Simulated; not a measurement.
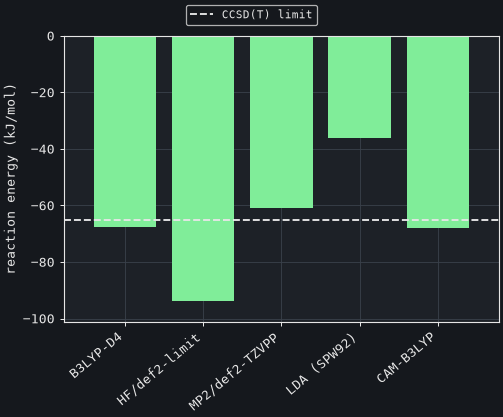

Electronic reaction energy of CH₅BClFSSi (BCS[SiH](F)Cl) + Si₂H₆Se ([SiH3][SiH2][SeH]) → BSi₂H₇Se (B[Se][SiH2][SiH3]) + CH₄ClFSSi (CS[SiH](F)Cl) (SMILES in brackets) at several levels (functionals in def2-TZVPP unless a basis is named), isolated molecules at PBE0-D4 triple-zeta geometries, minima by their frequencies, no zero-point or thermal terms. The line is frozen-core CCSD(T) at the basis limit (MP2 extrapolated from triple and quadruple zeta, plus CCSD(T) less MP2 in a smaller set). No dispersion term is added to CAM-B3LYP. The distance of MP2/def2-TZVPP to the limit includes basis error.

**What range do the values span, the line included?**

From −93.6 kJ/mol (HF/def2-limit) to −36.3 kJ/mol (LDA (SPW92)).

**Give the values.**

```csv
level,kJ/mol,less CCSD(T) limit
B3LYP-D4,−67.4,−2.4
HF/def2-limit,−93.6,−28.6
MP2/def2-TZVPP,−61.0,4.0
LDA (SPW92),−36.3,28.8
CAM-B3LYP,−68.0,−2.9
CCSD(T) limit,−65.1,0.0
```

Caveats: no scalar relativity up to krypton; outer-core shells are correlated without core-valence functions, which makes the correlated values less sure; one conformer of each flexible molecule.
